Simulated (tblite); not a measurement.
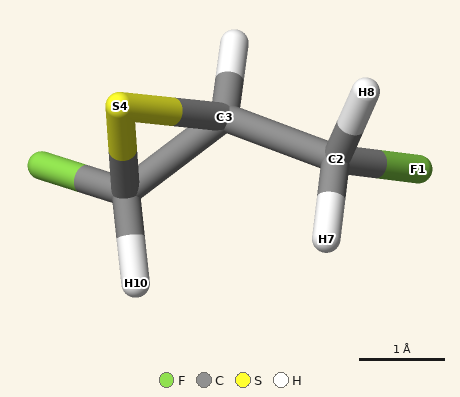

C3H4F2S, before the relaxation. A stick model, seen at a tilt.

Theory: tblite 0.8.0, GFN2-xTB geometry optimisation, gas phase.

```xyz
10

F    -1.4433   -1.7756    0.1571
C    -1.1851   -0.4496   -0.1064
C     0.1055    0.0534    0.5032
S     0.3706    1.8314    0.0974
C     1.3093    0.3307   -0.3155
F     2.5649    0.3083    0.2712
H    -1.2084   -0.2806   -1.1833
H    -1.9999    0.1322    0.3988
H     0.2238   -0.2590    1.5683
H     1.2715    0.1135   -1.4133
```

> Predict the outcome.

Over 48 geometry steps the energy falls by 5.21 kcal/mol. The atom that moves furthest after the best rigid fit is F1 (0.37 Å). By element the largest moves are F 0.37 Å, H 0.28 Å, C 0.14 Å, S 0.12 Å. Near-neighbour distances that change, for instance: C5–F6 1.386 → 1.346 Å, C3–S4 1.843 → 1.807 Å, C2–H8 1.121 → 1.095 Å, S4–C5 1.818 → 1.798 Å. Bond angles that change, for instance: C2–C3–S4 110.8° → 116.9°, F6–C5–H10 116.3° → 110.5°, C3–C2–H8 105.4° → 111.1°.

Final geometry:

```xyz
10

F    -1.1263   -1.7765   -0.0425
C    -1.2018   -0.4075   -0.0794
C     0.0501    0.1867    0.5171
S     0.4608    1.8802    0.0377
C     1.2728    0.3148   -0.3122
F     2.4646    0.0873    0.2707
H    -1.3189   -0.1162   -1.1281
H    -2.0874   -0.1173    0.4946
H     0.2069   -0.0374    1.5679
H     1.2880   -0.0093   -1.3482
```

The end point in the same view:

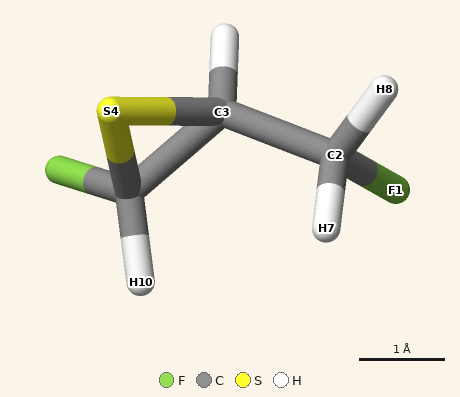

Time and hardware: the GFN2-xTB geometry optimisation behind this (10 atoms in its input) needed 0.15 s on one thread of Intel Xeon 6975P-C, with a peak memory of 0.18 GiB. The host was shared, so the time is rough.
